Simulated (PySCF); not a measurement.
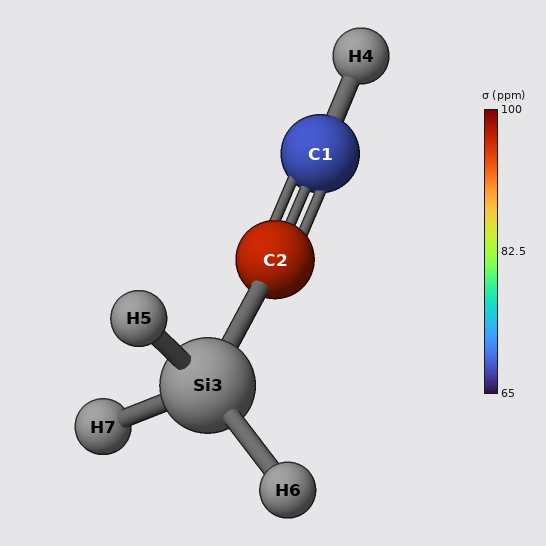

Atoms are coloured by their isotropic NMR shieldings (C only, the others grey). Geometry: a distorted geometry made from a computed GFN2-xTB structure, not a minimum. Properties computed with GIAO PBE0/pcSseg-1 NMR shielding, non-relativistic, gas phase (PySCF 2.14.0).

Give the isotropic NMR shieldings of the C atoms atom by atom.

```tsv
atom	σ (ppm)
C1	68.5
C2	96.2
```

Cost: the PBE0/pcSseg-1 NMR shielding run behind this (7 atoms in its input) took 5.5 s of wall time on one thread (processor not recorded).
